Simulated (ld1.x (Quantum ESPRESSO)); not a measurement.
**Pseudopotential generation, with input and output: Pa**

Protactinium (Pa, Z = 91), core [Xe] 4f14 5d10, reference valence 5f2 6s2 6p6 6d1 7s1.75 7p0 (an ion of charge +0.25), valence charge 13. Level asked for: TM potential, PBE, scalar-relativistic, made with ld1.x (Quantum ESPRESSO) 7.5.

**Input**
```
 &input
   title='Pa', zed=91., rel=1, dft='PBE', iswitch=3,
   config='[Rn] 5f2 6d1 7s1.75 7p0',
   nld=4, rlderiv=4.05, eminld=-5.0, emaxld=5.0, deld=0.02
 /
 &inputp
   pseudotype=2, tm=.true., lloc=1,
   nlcc=.true., new_core_ps=.true., rcore=1.80,
   file_pseudopw='Pa.UPF', file_wfcaegen='ae.wfc', file_wfcncgen='nc.wfc', file_beta='beta', file_chi='chi'
 /
4
6S  1  0   2.00   0.00  1.90  1.90  0.0
6D  3  2   1.00   0.00  3.75  3.75  0.0
5F  4  3   2.00   0.00  2.00  2.00  0.0
6P  2  1   6.00   0.00  2.55  2.55  0.0
 &test
   configts(1)='5f2 6s2 6p6 6d1 7s1.75 7p0'
 /
```

Hardware: 1 CPU thread, shared host.

Launched with:
```bash
ld1.x < Pa.in > Pa.out
```

**The program's output**
```
     Program LD1 v.7.5
     --------------------------- All-electron run ----------------------------

     Pa
     scalar relativistic calculation

     atomic number is 91.00
     dft =PBE   lsd =0 sic =0 latt =0  beta=0.20 tr2=1.0E-14
     Exchange-correlation= PBE
                           (   1   4   3   4   0   0   0)
     mesh =1291 r(mesh) = 100.90107 a.u. xmin = -7.00 dx = 0.01250
     1 Ry =  13.60569312 eV, c = 137.03599908

     n l     nl                  e(Ry)          e(Ha)          e(eV)
     1 0     1S 1( 2.00)     -8309.4702     -4154.7351   -113056.1010
     2 0     2S 1( 2.00)     -1547.2102      -773.6051    -21050.8672
     2 1     2P 1( 6.00)     -1289.3174      -644.6587    -17542.0563
     3 0     3S 1( 2.00)      -389.1951      -194.5976     -5295.2694
     3 1     3P 1( 6.00)      -317.4405      -158.7202     -4318.9975
     4 0     4S 1( 2.00)       -98.5011       -49.2505     -1340.1757
     4 1     4P 1( 6.00)       -75.0646       -37.5323     -1021.3062
     3 2     3D 1(10.00)      -254.3560      -127.1780     -3460.6893
     5 0     5S 1( 2.00)       -21.7579       -10.8790      -296.0318
     5 1     5P 1( 6.00)       -14.5748        -7.2874      -198.2999
     4 2     4D 1(10.00)       -51.1852       -25.5926      -696.4100
     6 0     6S 1( 2.00)        -3.4590        -1.7295       -47.0623
     5 2     5D 1(10.00)        -6.9448        -3.4724       -94.4895
     4 3     4F 1(14.00)       -25.7437       -12.8718      -350.2603
     6 1     6P 1( 6.00)        -1.7485        -0.8743       -23.7900
     5 3     5F 1( 2.00)        -0.2739        -0.1370        -3.7272
     6 2     6D 1( 1.00)        -0.2680        -0.1340        -3.6458
     7 0     7S 1( 1.75)        -0.3927        -0.1964        -5.3435
     7 1     7P 1( 0.00)        -0.1565        -0.0782        -2.1287

     final scf error:  9.6E-15 reached in  39 iterations

     Etot =  -54411.745378 Ry,  -27205.872689 Ha, -740309.509897 eV

     Ekin =   63786.920748 Ry,   31893.460374 Ha,  867865.268961 eV
     Encl = -137556.409608 Ry,  -68778.204804 Ha,-1871550.296221 eV
     Eh   =   20283.028677 Ry,   10141.514338 Ha,  275964.663783 eV
     Exc  =    -925.285195 Ry,    -462.642598 Ha,  -12589.146420 eV

     normalization and overlap integrals

     s(1S/1S) =  1.000000  <r> =   0.0139  <r2> =    0.0003  r(max) =   0.0082
     s(2S/2S) =  1.000000  <r> =   0.0582  <r2> =    0.0040  r(max) =   0.0492
     s(2P/2P) =  1.000000  <r> =   0.0541  <r2> =    0.0036  r(max) =   0.0419
     s(3S/3S) =  1.000000  <r> =   0.1502  <r2> =    0.0258  r(max) =   0.1390
     s(3P/3P) =  1.000000  <r> =   0.1543  <r2> =    0.0276  r(max) =   0.1407
     s(4S/4S) =  1.000000  <r> =   0.3258  <r2> =    0.1197  r(max) =   0.3093
     s(4P/4P) =  1.000000  <r> =   0.3506  <r2> =    0.1395  r(max) =   0.3293
     s(3D/3D) =  1.000000  <r> =   0.1403  <r2> =    0.0230  r(max) =   0.1152
     s(5S/5S) =  1.000000  <r> =   0.6818  <r2> =    0.5194  r(max) =   0.6467
     s(5P/5P) =  1.000000  <r> =   0.7680  <r2> =    0.6617  r(max) =   0.7147
     s(4D/4D) =  1.000000  <r> =   0.3642  <r2> =    0.1526  r(max) =   0.3334
     s(6S/6S) =  1.000000  <r> =   1.5091  <r2> =    2.5435  r(max) =   1.3863
     s(5D/5D) =  1.000000  <r> =   0.9067  <r2> =    0.9337  r(max) =   0.8201
     s(4F/4F) =  1.000000  <r> =   0.3622  <r2> =    0.1539  r(max) =   0.2906
     s(6P/6P) =  1.000000  <r> =   1.8632  <r2> =    3.9077  r(max) =   1.6514
     s(5F/5F) =  1.000000  <r> =   1.6050  <r2> =    3.3083  r(max) =   1.1070
     s(6D/6D) =  1.000000  <r> =   3.2391  <r2> =   12.4544  r(max) =   2.4636
     s(7S/7S) =  1.000000  <r> =   4.0508  <r2> =   18.4845  r(max) =   3.5400
     s(7P/7P) =  1.000000  <r> =   5.7842  <r2> =   37.9943  r(max) =   4.8387

     ------------------------ End of All-electron run ------------------------

     --------------------- Generating NC pseudopotential ---------------------

      Generating local pot.: lloc=1, matching radius rcloc =   2.5500

      Computing core charge for nlcc:

       r > 1.80 : true rho core
      Core charge pseudized with two Bessel functions
      Integrated core pseudo-charge :   8.44

      Wfc   6S  rcut= 1.895  Using Troullier-Martins method

      Wfc   6D  rcut= 3.722  Using Troullier-Martins method

      Wfc   5F  rcut= 1.992  Using Troullier-Martins method

     ------------------- End of pseudopotential generation -------------------

     --------------------------- All-electron run ----------------------------

     Pa
     scalar relativistic calculation

     atomic number is 91.00
     dft =PBE   lsd =0 sic =0 latt =0  beta=0.20 tr2=1.0E-14
     Exchange-correlation= PBE
                           (   1   4   3   4   0   0   0)
     mesh =1291 r(mesh) = 100.90107 a.u. xmin = -7.00 dx = 0.01250
     1 Ry =  13.60569312 eV, c = 137.03599908

     n l     nl                  e(Ry)          e(Ha)          e(eV)
     1 0     1S 1( 2.00)     -8309.4702     -4154.7351   -113056.1010
     2 0     2S 1( 2.00)     -1547.2102      -773.6051    -21050.8672
     2 1     2P 1( 6.00)     -1289.3174      -644.6587    -17542.0563
     3 0     3S 1( 2.00)      -389.1951      -194.5976     -5295.2694
     3 1     3P 1( 6.00)      -317.4405      -158.7202     -4318.9975
     4 0     4S 1( 2.00)       -98.5011       -49.2505     -1340.1757
     4 1     4P 1( 6.00)       -75.0646       -37.5323     -1021.3062
     3 2     3D 1(10.00)      -254.3560      -127.1780     -3460.6893
     5 0     5S 1( 2.00)       -21.7579       -10.8790      -296.0318
     5 1     5P 1( 6.00)       -14.5748        -7.2874      -198.2999
     4 2     4D 1(10.00)       -51.1852       -25.5926      -696.4100
     6 0     6S 1( 2.00)        -3.4590        -1.7295       -47.0623
     5 2     5D 1(10.00)        -6.9448        -3.4724       -94.4895
     4 3     4F 1(14.00)       -25.7437       -12.8718      -350.2603
     6 1     6P 1( 6.00)        -1.7485        -0.8743       -23.7900
     5 3     5F 1( 2.00)        -0.2739        -0.1370        -3.7272
     6 2     6D 1( 1.00)        -0.2680        -0.1340        -3.6458
     7 0     7S 1( 1.75)        -0.3927        -0.1964        -5.3435
     7 1     7P 1( 0.00)        -0.1565        -0.0782        -2.1287

     final scf error:  9.6E-15 reached in  39 iterations

     Etot =  -54411.745378 Ry,  -27205.872689 Ha, -740309.509897 eV

     Ekin =   63786.920748 Ry,   31893.460374 Ha,  867865.268961 eV
     Encl = -137556.409608 Ry,  -68778.204804 Ha,-1871550.296221 eV
     Eh   =   20283.028677 Ry,   10141.514338 Ha,  275964.663783 eV
     Exc  =    -925.285195 Ry,    -462.642598 Ha,  -12589.146420 eV

     normalization and overlap integrals

     s(1S/1S) =  1.000000  <r> =   0.0139  <r2> =    0.0003  r(max) =   0.0082
     s(2S/2S) =  1.000000  <r> =   0.0582  <r2> =    0.0040  r(max) =   0.0492
     s(2P/2P) =  1.000000  <r> =   0.0541  <r2> =    0.0036  r(max) =   0.0419
     s(3S/3S) =  1.000000  <r> =   0.1502  <r2> =    0.0258  r(max) =   0.1390
     s(3P/3P) =  1.000000  <r> =   0.1543  <r2> =    0.0276  r(max) =   0.1407
     s(4S/4S) =  1.000000  <r> =   0.3258  <r2> =    0.1197  r(max) =   0.3093
     s(4P/4P) =  1.000000  <r> =   0.3506  <r2> =    0.1395  r(max) =   0.3293
     s(3D/3D) =  1.000000  <r> =   0.1403  <r2> =    0.0230  r(max) =   0.1152
     s(5S/5S) =  1.000000  <r> =   0.6818  <r2> =    0.5194  r(max) =   0.6467
     s(5P/5P) =  1.000000  <r> =   0.7680  <r2> =    0.6617  r(max) =   0.7147
     s(4D/4D) =  1.000000  <r> =   0.3642  <r2> =    0.1526  r(max) =   0.3334
     s(6S/6S) =  1.000000  <r> =   1.5091  <r2> =    2.5435  r(max) =   1.3863
     s(5D/5D) =  1.000000  <r> =   0.9067  <r2> =    0.9337  r(max) =   0.8201
     s(4F/4F) =  1.000000  <r> =   0.3622  <r2> =    0.1539  r(max) =   0.2906
     s(6P/6P) =  1.000000  <r> =   1.8632  <r2> =    3.9077  r(max) =   1.6514
     s(5F/5F) =  1.000000  <r> =   1.6050  <r2> =    3.3083  r(max) =   1.1070
     s(6D/6D) =  1.000000  <r> =   3.2391  <r2> =   12.4544  r(max) =   2.4636
     s(7S/7S) =  1.000000  <r> =   4.0508  <r2> =   18.4845  r(max) =   3.5400
     s(7P/7P) =  1.000000  <r> =   5.7842  <r2> =   37.9943  r(max) =   4.8387

     ------------------------ End of All-electron run ------------------------

     Computing logarithmic derivative in   4.03663

       Warning: n=4, l=3 expected 0 nodes, found 1
       Setting wfc to zero for this iteration
       (This warning will only be printed once per wavefunction)

       Warning: n=1, l=0 expected 0 nodes, found 1
       Setting wfc to zero for this iteration
       (This warning will only be printed once per wavefunction)

       Warning: n=3, l=2 expected 0 nodes, found 1
       Setting wfc to zero for this iteration
       (This warning will only be printed once per wavefunction)

       Warning: n=2, l=0 expected 1 nodes, found 2
       Setting wfc to zero for this iteration
       (This warning will only be printed once per wavefunction)

       Warning: n=2, l=1 expected 0 nodes, found 1
       Setting wfc to zero for this iteration
       (This warning will only be printed once per wavefunction)

 %%%%%%%%%%%%%%%%%%%%%%%%%%%%%%%%%%%%%%%%%%%%%%%%%%%%%%%%%%%%%%%%%%%%%%%%%%%%%%
     Error in routine run_pseudo (1):
     Errors in PS-KS equation
 %%%%%%%%%%%%%%%%%%%%%%%%%%%%%%%%%%%%%%%%%%%%%%%%%%%%%%%%%%%%%%%%%%%%%%%%%%%%%%

     stopping ...
```

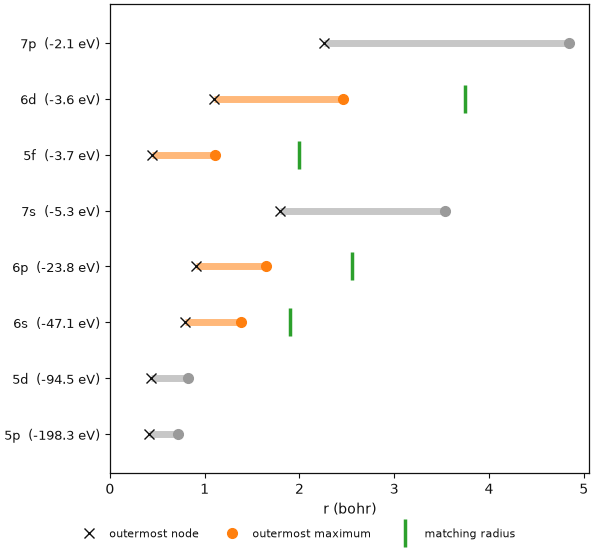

Fig. 1: Outer shells of the all-electron reference atom: each bar runs from the outermost node (or the nucleus) to the outermost maximum of u(r); the tick is the radius chosen for the pseudo-wave. Shells without a tick have no pseudo-wave of their own. Levels, nodes and maxima are from ld1.x, scalar-relativistic.

- Radii against the shells: 6s: 1.90 bohr, outside the maximum; 6p: 2.55 bohr, outside the maximum; 5f: 2.00 bohr, outside the maximum; 6d: 3.75 bohr, outside the maximum.

**Outcome**

```tsv
quantity	value
outcome	ended with an error
wall time	1.7 s
```

**Diagnosis**

The generator stopped with the message “run_pseudo: Errors in PS-KS equation”. In words: the pseudo-atom solver did not find the valence states with the expected number of nodes, which is the usual sign of a ghost state.
